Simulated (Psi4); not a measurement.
# CH5BN2 (SMILES NC1BN1) at TPSS/cc-pVDZ

What is the energy change on altering one bond length of CH5BN2 at TPSS/cc-pVDZ? 

The calculation is run with Psi4 1.11.

1 further run of the same task is left out (it didn't finish).

### 1 The system as given

The species is CH5BN2 (9 atoms), meant as a singlet with charge 0. As SMILES, `NC1BN1`. The shape is that of a PBE0-D4/def2-TZVP optimisation. This is one conformer, not always the lowest.

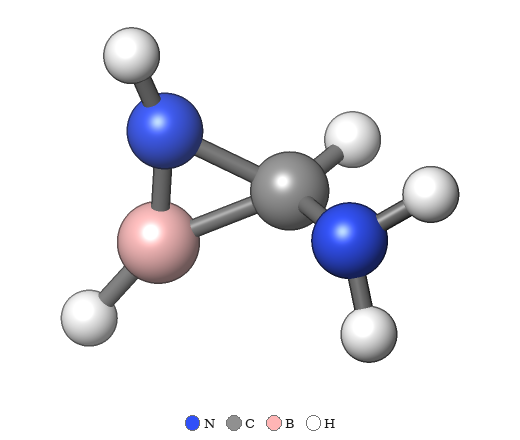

Viewed from a chosen angle; nitrogen blue, carbon grey, boron pink, hydrogen white.

### 2 Energy and gradient at TPSS/cc-pVDZ

ch5bn2.json

```json
{
 "schema_name": "qcschema_input",
 "schema_version": 1,
 "molecule": {
  "schema_name": "qcschema_molecule",
  "schema_version": 2,
  "symbols": ["N", "C", "B", "N", "H", "H", "H", "H", "H"],
  "geometry": [0.27004186, 2.25708888, -1.21055856, -0.68823825, -0.14588686, -0.42008612, 1.11720608, -2.25652197, 0.57296496, -0.24660926, -0.88798231, 2.21381415, 1.48154528, 2.11157997, -2.67774192, -1.11474944, 3.48200936, -1.68639159, -2.58212178, -0.59942113, -1.10114341, 2.67245069, -3.85315157, 0.36792968, -0.74228442, -0.19501974, 3.90852054],
  "molecular_charge": 0,
  "molecular_multiplicity": 1,
  "fix_symmetry": "c1"
 },
 "driver": "gradient",
 "model": {
  "method": "tpss",
  "basis": "cc-pVDZ"
 },
 "keywords": {
  "reference": "rks",
  "puream": true,
  "e_convergence": 1e-09,
  "d_convergence": 1e-08,
  "scf_type": "pk",
  "dft_radial_points": 99,
  "dft_spherical_points": 590,
  "scf_properties": ["DIPOLE", "QUADRUPOLE", "WIBERG_LOWDIN_INDICES"]
 }
}
```

Run with:

```sh
$ psi4 --qcschema ch5bn2.json -n 1 --memory 1600MB
```

stdout:

```text
[...]
  Running in c1 symmetry.
[...]
  Nuclear repulsion =  109.448343824490209
[...]
  Multiplicity = 1
[...]
  Nalpha       = 15
  Nbeta        = 15
[...]
    Number of basis functions: 81
[...]
   @RKS iter   1:  -175.02926164189870    5.99848e-02   1.17328e-02 ADIIS/DIIS
[...]
   @RKS iter  12:  -175.47012284637009   -6.65068e-12   4.74487e-09 DIIS
[...]
    Orbital Energies [Eh]
    ---------------------
    Doubly Occupied:
       1A    -14.110884     2A    -14.084933     3A    -10.029100
       4A     -6.589913     5A     -0.864349     6A     -0.786019
       7A     -0.583222     8A     -0.493973     9A     -0.435255
      10A     -0.407734    11A     -0.391943    12A     -0.316953
      13A     -0.248137    14A     -0.230892    15A     -0.188667
[...]
  @RKS Final Energy:  -175.47012284637009
   => Energetics <=
    Nuclear Repulsion Energy =            109.4483438244902089
    One-Electron Energy =                -452.9623827262089435
    Two-Electron Energy =                 193.3320264778993192
    DFT Exchange-Correlation Energy =     -25.2881104225506874
    Empirical Dispersion Energy =           0.0000000000000000
    VV10 Nonlocal Energy =                  0.0000000000000000
    Total Energy =                       -175.4701228463700886
[...]
 Multipole Moments:
 ------------------------------------------------------------------------------------
     Multipole            Electronic (a.u.)      Nuclear  (a.u.)        Total (a.u.)
 ------------------------------------------------------------------------------------
 L = 1.  Multiply by 2.5417464519 to convert [e a0] to [Debye]
 Dipole X            :          0.4734220           -0.8489416           -0.3755196
 Dipole Y            :         -1.5497860            1.8335889            0.2838029
 Dipole Z            :          1.3551221           -1.3772831           -0.0221610
 Magnitude           :                                                    0.4712220
 L = 2.  Multiply by 1.3450342976 to convert [e a0^2] to [Debye ang]
 Quadrupole XX       :        -45.5779218           27.7814982          -17.7964236
 Quadrupole XY       :         14.7298085          -15.5405117           -0.8107032
[...]
  -Total Gradient:
     Atom            X                  Y                   Z
    ------   -----------------  -----------------  -----------------
       1       -0.006327209453    -0.003640850435    -0.013782582580
       2        0.002795522988    -0.001482485877     0.011885045252
       3       -0.009849663614     0.010826686656     0.006290792884
       4        0.002214740946    -0.000693696441    -0.010630579636
       5       -0.006451627949     0.000914915410     0.010246104500
       6        0.008607018594    -0.007126146604     0.005008024777
       7        0.008859824561     0.002173642497     0.002432188428
       8       -0.002939724731     0.003110474827     0.000053907366
       9        0.003090986665    -0.004084114058    -0.011502586853
[...]
```

It took 64 s on 1 thread of Intel Xeon Platinum 8375C at 2.90GHz (Ice Lake), shared host; peak memory 1 GiB.

### 3 The distorted shape

ch5bn2.json

```json
{
  "schema_name": "qcschema_input",
  "schema_version": 1,
  "molecule": {
    "schema_name": "qcschema_molecule",
    "schema_version": 2,
    "symbols": ["N", "C", "B", "N", "H", "H", "H", "H", "H"],
    "geometry": [0.68548303, 1.88960896, -1.06780675, -0.27279708, -0.51336678, -0.27733432, 1.53264726, -2.62400189, 0.71571676, 0.16883191, -1.25546223, 2.35656596, 1.89698645, 1.74410005, -2.53499012, -1.11474944, 3.48200936, -1.68639159, -2.16668061, -0.96690105, -0.95839161, 3.08789186, -4.22063149, 0.51068148, -0.32684325, -0.56249966, 4.05127234],
    "molecular_charge": 0,
    "molecular_multiplicity": 1,
    "fix_symmetry": "c1"
  },
  "driver": "gradient",
  "model": {
    "method": "tpss",
    "basis": "cc-pVDZ"
  },
  "keywords": {
    "puream": true,
    "e_convergence": 1e-09,
    "d_convergence": 1e-08,
    "scf_type": "pk",
    "dft_radial_points": 99,
    "dft_spherical_points": 590
  }
}
```

Run with:

```sh
$ psi4 --qcschema ch5bn2.json -n 1 --memory 1600MB
```

stdout:

```text
[...]
  Running in c1 symmetry.
[...]
  Nuclear repulsion =  108.231898842404320
[...]
  Multiplicity = 1
[...]
  Nalpha       = 15
  Nbeta        = 15
[...]
    Number of basis functions: 81
[...]
   @RKS iter   1:  -174.96486774075663    2.29037e-02   1.18321e-02 ADIIS/DIIS
[...]
   @RKS iter  12:  -175.43463304517542   -1.40687e-11   6.41681e-09 DIIS
[...]
    Orbital Energies [Eh]
    ---------------------
    Doubly Occupied:
       1A    -14.114247     2A    -14.107289     3A    -10.032537
       4A     -6.593861     5A     -0.865394     6A     -0.768825
       7A     -0.581648     8A     -0.495076     9A     -0.414350
      10A     -0.396309    11A     -0.385699    12A     -0.318963
      13A     -0.250130    14A     -0.232092    15A     -0.187873
[...]
  @RKS Final Energy:  -175.43463304517542
   => Energetics <=
    Nuclear Repulsion Energy =            108.2318988424043198
    One-Electron Energy =                -450.5619583373401156
    Two-Electron Energy =                 192.0829353121547172
    DFT Exchange-Correlation Energy =     -25.1875088623943704
    Empirical Dispersion Energy =           0.0000000000000000
    VV10 Nonlocal Energy =                  0.0000000000000000
    Total Energy =                       -175.4346330451754170
[...]
 Multipole Moments:
 ------------------------------------------------------------------------------------
     Multipole            Electronic (a.u.)      Nuclear  (a.u.)        Total (a.u.)
 ------------------------------------------------------------------------------------
 L = 1.  Multiply by 2.5417464519 to convert [e a0] to [Debye]
 Dipole X            :          0.6845390           -1.0403018           -0.3557628
 Dipole Y            :         -1.8183263            2.0028573            0.1845310
 Dipole Z            :          1.4609565           -1.4430373            0.0179191
 Magnitude           :                                                    0.4011732
[...]
  -Total Gradient:
     Atom            X                  Y                   Z
    ------   -----------------  -----------------  -----------------
       1        0.063436457267    -0.067609450172    -0.000509474436
       2        0.009876505505    -0.003677198004     0.015281370767
       3       -0.011960283113     0.010637954726     0.006426371054
       4        0.002240601763    -0.002805447761    -0.010162981984
       5       -0.001661318095    -0.002543083027     0.016455573083
       6       -0.070273305741     0.063692125740    -0.018153103936
       7        0.007789661262     0.003046920068     0.002332624901
       8       -0.002909295006     0.003009875997     0.000059662347
       9        0.003459883515    -0.003752321412    -0.011728995078
[...]
```

Run time: 64 s. Hardware: 1 thread of Intel Xeon Platinum 8375C at 2.90GHz (Ice Lake), shared host; peak memory 1 GiB.

### 4 Results

Level: TPSS/cc-pVDZ.

```
                                                         quantity          value
                                        first shape: total energy  -175.47012 Eh
                                       first shape: dipole moment         1.20 D
                                         first shape: HOMO energy       -5.13 eV
                                         first shape: LUMO energy       -0.16 eV
                                       first shape: HOMO–LUMO gap        4.98 eV
                            first shape: largest force on an atom     0.819 eV/Å
                                    distorted shape: total energy  -175.43463 Eh
                                   distorted shape: dipole moment         1.02 D
                                     distorted shape: HOMO energy       -5.11 eV
                                     distorted shape: LUMO energy       -0.49 eV
                                   distorted shape: HOMO–LUMO gap        4.62 eV
                        distorted shape: largest force on an atom     4.966 eV/Å
energy change with the N1–H6 bond stretched from 1.010 to 1.313 Å       0.966 eV
```

What this shows: With the N1–H6 bond stretched from 1.010 to 1.313 Å the energy rises by 0.97 eV (22.3 kcal/mol). The first shape isn't relaxed at this level, so the change isn't measured from a minimum. The largest force (first shape) is 0.82 eV/Å: the shape isn't a stationary point for this species at this level.
